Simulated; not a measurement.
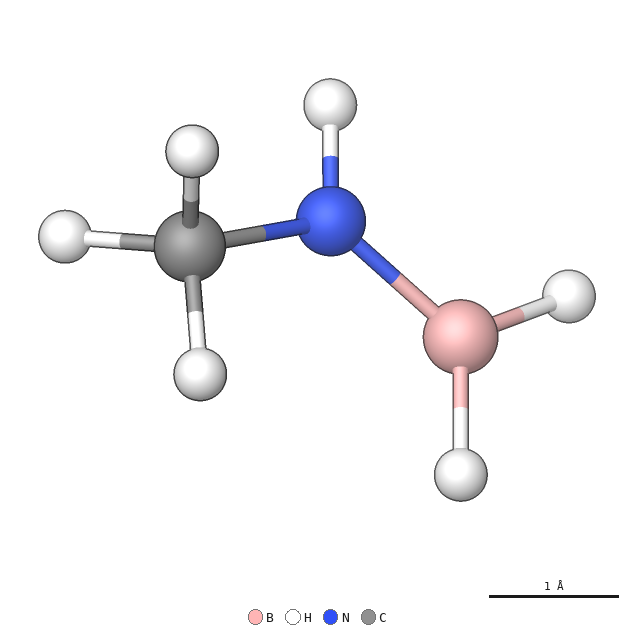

A ball-and-stick model of a molecule. Every bond is drawn as one stick, whatever its order.

The computed structure is the end point of a PBE0-D4/def2-TZVP optimisation.

Which formula does it have?

Answer. CH₆BN, 9 atoms: 1 carbon, 6 hydrogen, 1 boron and 1 nitrogen.

How many atoms are distinct by symmetry?

Answer. 8: 1 B, 1 H, 1 H, 1 N, 1 C, 1 H, 2 H, 1 H.

How many bonds of each kind are drawn?

Answer. 3 C–H, 2 B–H, 1 C–N, 1 B–N, 1 N–H. Sticks follow a distance rule.

Give the symmetry (Schoenflies symbol).

Answer. Cs.

More results for the same structure follow; atom numbers are the same in all pictures, views and colours differ.

## Geometry

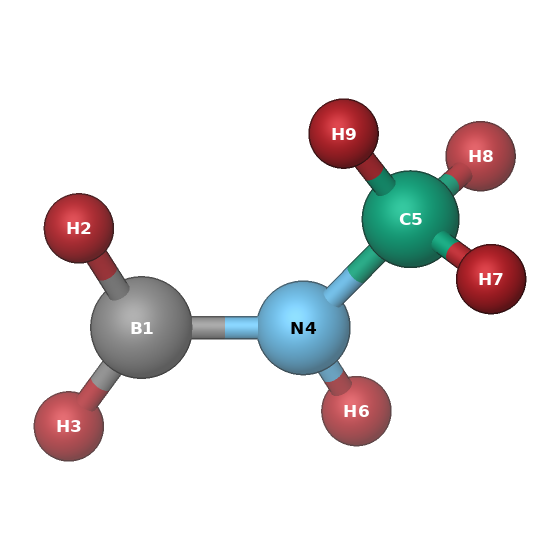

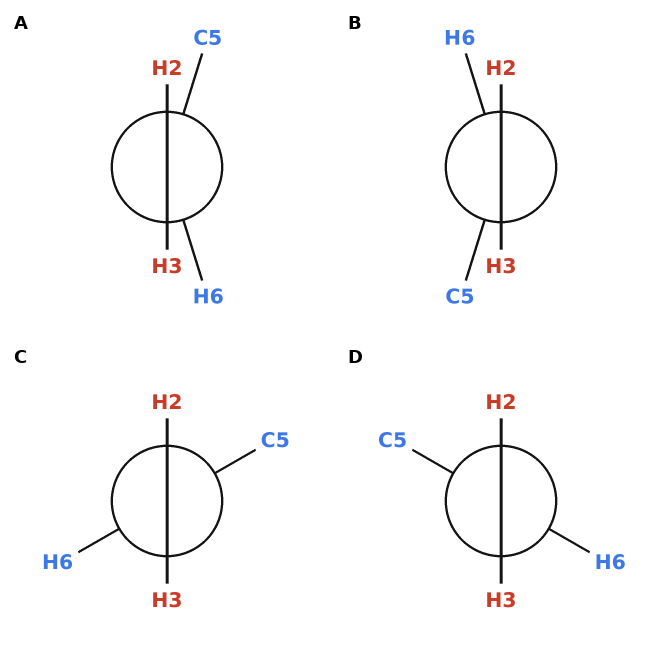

Distant atoms are faded towards the background colour. Bonds that would overlap in a projection are set slightly apart.

Which Newman projection shows the view along B1–N4, with B1 in front?

Answer. A. The torsion angle H2–B1–N4–C5 is 0°, synperiplanar (eclipsed).

## Charges

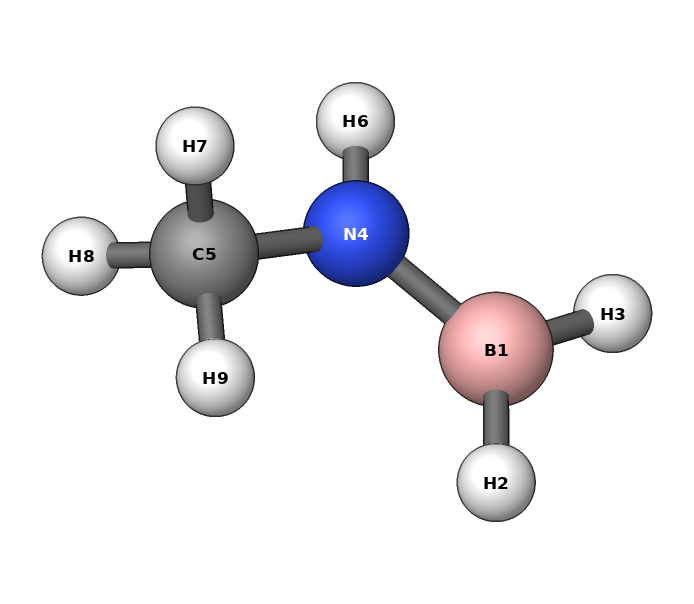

The questions are on Mulliken charges. Method: RKS PBE0-D4/def2-TZVP.

List the Mulliken charges.

```
atom  value (e)
  B1      −0.08
  H2      −0.01
  H3      −0.01
  N4      −0.25
  C5      −0.26
  H6       0.22
  H7       0.13
  H8       0.13
  H9       0.14
```

## Electronic properties

Level of theory: RKS r2SCAN-D4/def2-TZVPP.

What is the dispersion correction?

Answer. −2.5 kJ/mol.

## Thermal motion

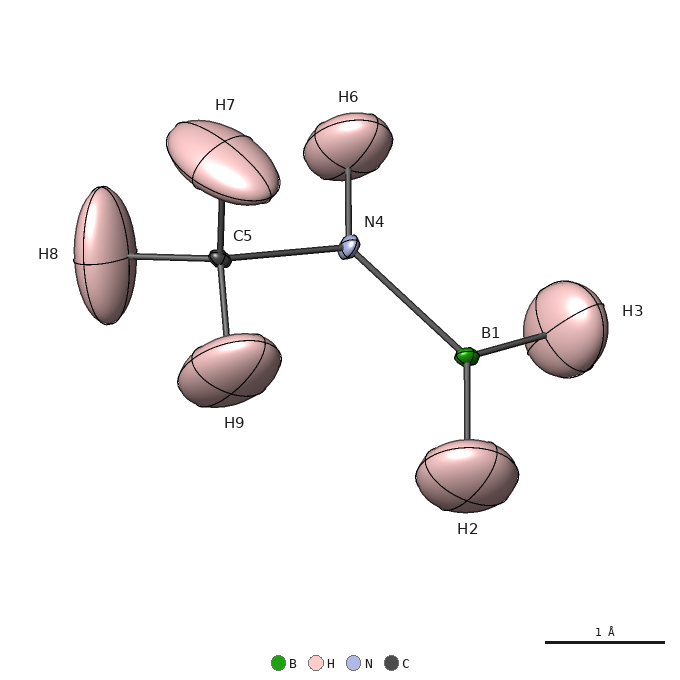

Displacement ellipsoids at the 50 % level, enlarged 2 times, from the internal vibrations of the free molecule (harmonic, no overall translation or rotation; no half-axis is drawn under 0.075 Å). Vibrations computed with RKS PBE0-D4/def2-TZVP. Temperature: 100 K.

Which atom moves most?

Answer. H7, H8, with U_eq = 0.0183 Å².

Does H8 move more along its bond or across it?

Answer. Across it: the root-mean-square amplitude is 0.075 Å along the bond and up to 0.191 Å across, since bending and torsion are softer than stretching.

Give the displacement parameters, one line for each set of equivalent atoms.

```
  atom  U_eq (Å²)   rms amplitudes (Å)
    B1    0.00094  0.024, 0.032, 0.035
    H2     0.0154  0.080, 0.138, 0.144
    H3     0.0156  0.084, 0.129, 0.153
    N4     0.0011  0.023, 0.034, 0.040
    C5    0.00069  0.020, 0.023, 0.033
    H6     0.0127  0.074, 0.109, 0.144
H7, H8     0.0183  0.075, 0.114, 0.191
    H9     0.0167  0.074, 0.124, 0.171
```

Mulliken values depend strongly on the basis set and can even reverse the polarity of a bond.

Wall times with 9 atoms in the input: r2SCAN-D4/def2-TZVPP, 1.8 s; PBE0-D4/def2-TZVP relaxation, 8.5 s; PBE0-D4/def2-TZVP vibrational analysis, 38 s. They ran on 4 threads of Arm Neoverse V1. Launch command: `dft run in.yaml --threads 4 --pin off --events-out ev --progress --plain --max-ram 9574MiB`. The times give a sense of scale, and aren't a controlled comparison. The hosts were shared with other jobs. The program was a development build.
